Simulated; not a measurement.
Single-point calculation of AlGaAs2

- system: AlGaAs2 (P4/mmm, 4 atoms in the cell)
- method: DFT, LDA, plane waves, PAW

The structure was built on a prototype by a generator; it need not be a known phase. The run did not end well. The geometry comes from this level: r2SCAN. It belongs to a series of runs on one base structure; here: drawn settings. Figures and captions count atoms from 1; the log counts them from 0 in places.

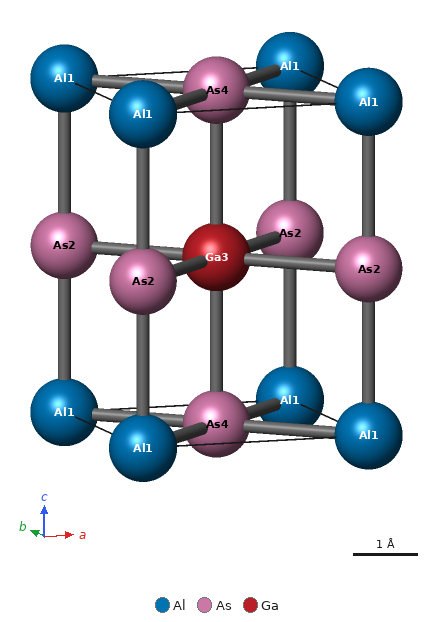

Figure 1. The structure as given in the input (ball-and-stick view of the cell of the calculation, seen slightly off an axis; atoms are numbered from 1 in the order of the input).

### Outcome

```tsv
quantity	value
outcome	stopped at the time limit
space group (tolerance 0.01 Å)	P4/mmm (123)
hardware	4 threads of Intel Xeon (Sapphire Rapids), 128 GiB of memory available, shared host
wall time	2.1 min (CPU time 3.8 min)
peak memory	0.99 GiB
```

### What went wrong

Settings chosen away from the usual ones: drawn settings. The run was cut off by its time limit, so the output is incomplete.

### Input file
```yaml
crystal:
  lattice:
    - [3.7467262915, 0.0, 0.0]
    - [0.0, 3.7467262915, 0.0]
    - [0.0, 0.0, 5.2999953507]
  atoms:
    - { symbol: Al, position: [0.0, 0.0, 0.0] }
    - { symbol: As, position: [0.0, 0.0, 0.5] }
    - { symbol: Ga, position: [0.5, 0.5, 0.5] }
    - { symbol: As, position: [0.5, 0.5, 0.0] }
kpoints:
  mp_grid: { grid: [8, 8, 6] }
hamiltonian:
  xc: lda
scf:
  occupations: { method: fermi_dirac, width: 0.02 }
output:
  optics:
    e_range: [0, 20]
    de: 0.2
    sigma: 0.05
    scissors: 0
    scheme: fermi_dirac
    drude_damping: 0.05
    bands: scf
```

Launched with:
```bash
dft run input.yaml --threads 4 --pin off --max-ram 3686MiB --backend cpu --events-out ev --progress --plain --runs-dir out
```

### Log
```
Engine: dft, x86_64-unknown-linux-gnu
Pseudopotentials: kind: paw
Pseudopotential: Al, paw, valence charge 3, recommended cutoff 420 eV (normal), Al.paw
Pseudopotential: As, paw, valence charge 15, recommended cutoff 420 eV (normal), As.paw
Pseudopotential: Ga, paw, valence charge 13, recommended cutoff 420 eV (normal), Ga.paw
Functional definition: SPW92
  exchange = slater_x
  correlation = pw_c
Crystal: 4 atoms, lattice volume = 74.401 Å³
Basis set: ecut = 420 eV, 1465 PW (Γ)
Bands: 28, of which v1, the nominal top of the filled ones, is band 23 counted from 1 (22 counted from 0)
Symmetry: 16 space group operations
Space group: P4/mmm (ITA 123), of the structure as read, at distance tolerance 4.2e-5 Å
k-points: 60 of 384
Non-local potential: Al, projectors of the file, l = 0: 2, l = 1: 2, l = 2: 1
Non-local potential: As, projectors of the file, l = 0: 2, l = 1: 2, l = 2: 3, l = 3: 1
Non-local potential: Ga, projectors of the file, l = 0: 2, l = 1: 2, l = 2: 3, l = 3: 1
PAW form: soft (Blöchl's): semilocal exchange-correlation on the pseudo side does not see the compensation charge
PAW frozen core: Al, regenerated for the run's functional, and the local potential with it (the file was generated under x = pbe(κ = 0.804, μ = 0.2195149727645171), c = pbe(β = 0.06672455060314922))
PAW frozen core: As, regenerated for the run's functional, and the local potential with it (the file was generated under x = pbe(κ = 0.804, μ = 0.2195149727645171), c = pbe(β = 0.06672455060314922))
PAW frozen core: Ga, regenerated for the run's functional, and the local potential with it (the file was generated under x = pbe(κ = 0.804, μ = 0.2195149727645171), c = pbe(β = 0.06672455060314922))
PAW one-centre angular grid: Al, 110 points (default); XC on 64 Gauss nodes
PAW one-centre angular grid: As, 590 points (default); XC on 64 Gauss nodes
PAW one-centre angular grid: Ga, 590 points (default); XC on 64 Gauss nodes
Initial density: superposition of atomic densities (neutral atoms: chi_scale 0, normalization atom), corrected by the library's trained network
Initial wavefunctions: pseudopotential atomic-orbital guess
Functional: x = slater, c = lda
SCF iter   1: F=—  HF=-13767.781573 eV  |F-HF|=—  |Δ(HF+E_count)|=         —  Δρ=6.43e-3  dr2=2.21e-2  ethr=1.77e-3  ⟨swp⟩=6.4  Hψ=7136  notcnv=0
preconditioner: auto → Kerker (q_TF=auto, 2.518 Å⁻¹)  [metal: Δε(μ)=0.030 eV  Ē_g=12.537 eV  σ=0.020 eV  W_gap=0.35  n_scr=20 (ndim 8)  ℏωp=22.0 eV  f_vac=0.000  D(μ)=3.72/eV (n_scr^D=36)]
SCF iter   2: F=—  HF=-13767.775779 eV  |F-HF|=—  |Δ(HF+E_count)|=   5.79e-3  Δρ=3.51e-3  dr2=7.57e-3  ethr=4.82e-5  ⟨swp⟩=2.2  Hψ=2680  notcnv=0  defer=36
SCF iter   3: F=—  HF=-13767.774029 eV  |F-HF|=—  |Δ(HF+E_count)|=   1.75e-3  Δρ=7.05e-4  dr2=4.64e-4  ethr=1.64e-5  ⟨swp⟩=2.0  Hψ=2254  notcnv=0  defer=36
SCF iter   4: F=—  HF=-13767.773802 eV  |F-HF|=—  |Δ(HF+E_count)|=   2.28e-4  Δρ=3.23e-4  dr2=6.80e-5  ethr=1.01e-6  ⟨swp⟩=2.0  Hψ=3003  notcnv=0  defer=36
SCF iter   5: F=—  HF=-13767.773780 eV  |F-HF|=—  |Δ(HF+E_count)|=   2.14e-5  Δρ=1.33e-4  dr2=7.90e-6  ethr=1.48e-7  ⟨swp⟩=2.0  Hψ=2420  notcnv=0  defer=36
SCF iter   6: F=—  HF=-13767.773774 eV  |F-HF|=—  |Δ(HF+E_count)|=   6.16e-6  Δρ=4.55e-5  dr2=1.05e-6  ethr=1.72e-8  ⟨swp⟩=2.0  Hψ=2379  notcnv=0  defer=36
SCF iter   7: F=—  HF=-13767.773773 eV  |F-HF|=—  |Δ(HF+E_count)|=   7.11e-7  Δρ=1.51e-5  dr2=2.75e-7  ethr=2.28e-9  ⟨swp⟩=2.0  Hψ=2842  notcnv=0  defer=36
SCF iter   8: F=—  HF=-13767.773773 eV  |F-HF|=—  |Δ(HF+E_count)|=   1.11e-7  Δρ=5.53e-6  dr2=2.02e-8  ethr=5.98e-10  ⟨swp⟩=2.1  Hψ=2986  notcnv=0  defer=36
SCF iter   9: F=—  HF=-13767.773773 eV  |F-HF|=—  |Δ(HF+E_count)|=   1.89e-9  Δρ=1.37e-6  dr2=1.99e-9  ethr=4.38e-11  ⟨swp⟩=2.0  Hψ=2712  notcnv=0  defer=36
SCF iter  10: F=—  HF=-13767.773773 eV  |F-HF|=—  |Δ(HF+E_count)|=   1.12e-9  Δρ=4.64e-7  dr2=1.38e-10  ethr=4.33e-12  ⟨swp⟩=2.0  Hψ=3030  notcnv=0  defer=36
SCF iter  11: F=—  HF=-13767.773773 eV  |F-HF|=—  |Δ(HF+E_count)|=  2.73e-11  Δρ=1.76e-7  dr2=1.95e-11  ethr=1.00e-12  ⟨swp⟩=3.0  Hψ=3310  notcnv=0  defer=36
SCF iter  12: F=-13767.773773 eV  HF=-13767.773773 eV  |F-HF|=3.64e-12  |Δ(HF+E_count)|=  1.82e-12  Δρ=2.63e-8  dr2=5.21e-13  ethr=1.00e-12  ⟨swp⟩=5.2  Hψ=5033  notcnv=0
SCF 1 converged in 12 iterations: F = -13767.773773 eV  dr2 = 5.21e-13
  greatest PAW one-centre occupation: 0.999 electrons in one spin orbital (limit 2), on the As atom at site 1 (counted from 0), in its partial waves of l = 2
```

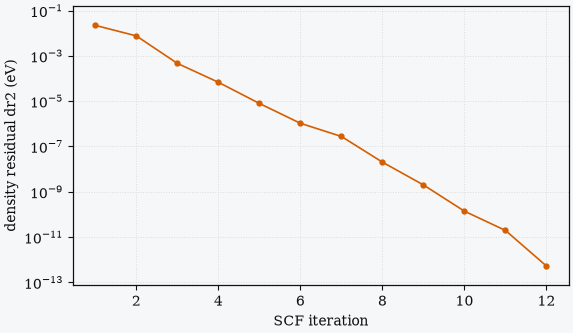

Figure 2. Convergence of the self-consistent field: density residual dr2 against the SCF iteration. The run ended after 12 iterations.

```
Optics k sum: 0 of 60 k-points
Optics k sum: 3 of 60 k-points
Optics k sum: 6 of 60 k-points
Optics k sum: 9 of 60 k-points
Optics k sum: 12 of 60 k-points
Optics k sum: 15 of 60 k-points
Optics k sum: 18 of 60 k-points
Optics k sum: 21 of 60 k-points
Optics k sum: 24 of 60 k-points
Optics k sum: 27 of 60 k-points
Optics k sum: 30 of 60 k-points
Optics k sum: 33 of 60 k-points
Optics k sum: 36 of 60 k-points
Optics k sum: 39 of 60 k-points
Optics k sum: 42 of 60 k-points
Optics k sum: 45 of 60 k-points
Optics k sum: 48 of 60 k-points
Optics k sum: 51 of 60 k-points
Optics k sum: 54 of 60 k-points
Optics k sum: 57 of 60 k-points
Optics k sum: 60 of 60 k-points
Optics k sum: 0 of 60 k-points
Optics k sum: 3 of 60 k-points
Optics k sum: 6 of 60 k-points
Optics k sum: 9 of 60 k-points
Optics k sum: 12 of 60 k-points
Optics k sum: 15 of 60 k-points
Optics k sum: 18 of 60 k-points
Optics k sum: 21 of 60 k-points
Optics k sum: 24 of 60 k-points
Optics k sum: 27 of 60 k-points
Optics k sum: 30 of 60 k-points
Optics k sum: 33 of 60 k-points
Optics k sum: 36 of 60 k-points
Optics k sum: 39 of 60 k-points
Optics k sum: 42 of 60 k-points
Optics k sum: 45 of 60 k-points
Optics k sum: 48 of 60 k-points
Optics k sum: 51 of 60 k-points
Optics k sum: 54 of 60 k-points
Optics k sum: 57 of 60 k-points
Optics k sum: 60 of 60 k-points
Optics k sum: 0 of 60 k-points
Optics k sum: 3 of 60 k-points
Optics k sum: 6 of 60 k-points
Optics k sum: 9 of 60 k-points
Optics k sum: 12 of 60 k-points
Optics k sum: 15 of 60 k-points
Optics k sum: 18 of 60 k-points
Optics k sum: 21 of 60 k-points
Optics k sum: 24 of 60 k-points
Optics k sum: 27 of 60 k-points
Optics k sum: 30 of 60 k-points
Optics k sum: 33 of 60 k-points
Optics k sum: 36 of 60 k-points
Optics k sum: 39 of 60 k-points
Optics k sum: 42 of 60 k-points
Optics k sum: 45 of 60 k-points
Optics k sum: 48 of 60 k-points
Optics k sum: 51 of 60 k-points
Optics k sum: 54 of 60 k-points
Optics k sum: 57 of 60 k-points
Optics k sum: 60 of 60 k-points
Optics k sum: 0 of 60 k-points
Optics k sum: 3 of 60 k-points
Optics k sum: 6 of 60 k-points
Optics k sum: 9 of 60 k-points
Optics k sum: 12 of 60 k-points
Optics k sum: 15 of 60 k-points
Optics k sum: 18 of 60 k-points
Optics k sum: 21 of 60 k-points
Optics k sum: 24 of 60 k-points
Optics k sum: 27 of 60 k-points
Optics k sum: 30 of 60 k-points
Optics k sum: 33 of 60 k-points
Optics k sum: 36 of 60 k-points
Optics k sum: 39 of 60 k-points
Optics k sum: 42 of 60 k-points
Optics k sum: 45 of 60 k-points
Optics k sum: 48 of 60 k-points
Optics k sum: 51 of 60 k-points
Optics k sum: 54 of 60 k-points
Optics k sum: 57 of 60 k-points
Optics k sum: 60 of 60 k-points
Optics k sum: 0 of 60 k-points
```
